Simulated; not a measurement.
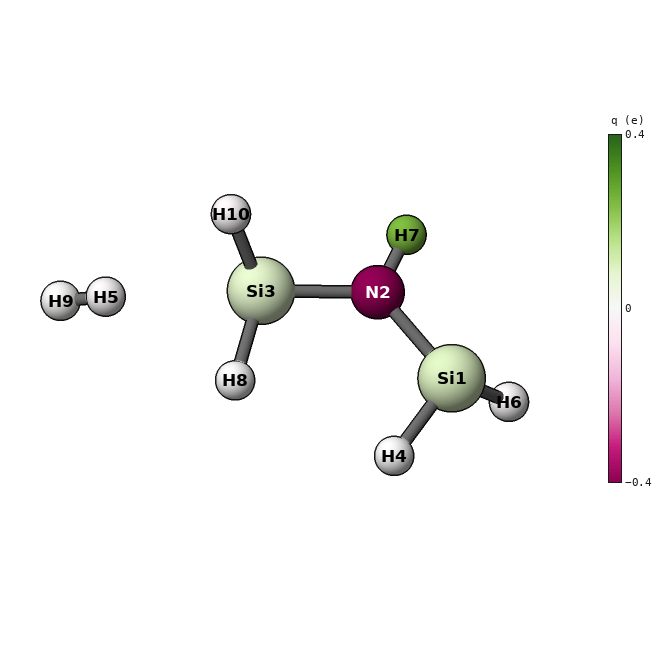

Atoms are coloured by their Mulliken charges. The geometry was computed by an optimisation with PBE0-D4/def2-TZVP. No frequency run is at hand to confirm it as a minimum. Properties computed with RKS PBE0-D4/def2-TZVP.

### Which atom carries the highest charge (most positive or least negative)?

H7 (0.24 e).

### And the lowest?

N2 (−0.39 e).

List the Mulliken charges.

```
atom  value (e)
 Si1       0.09
  N2      −0.39
 Si3       0.09
  H4       0.00
  H5      −0.01
  H6      −0.01
  H7       0.24
  H8       0.00
  H9       0.00
 H10      −0.01
```

Mulliken values depend strongly on the basis set and can even reverse the polarity of a bond.

Time and hardware: a run of the PBE0-D4/def2-TZVP calculation behind this (10 atoms in its input) took 31 s on 2 threads of Arm Neoverse V1. The host was shared, so the time is rough. The program was a development build.
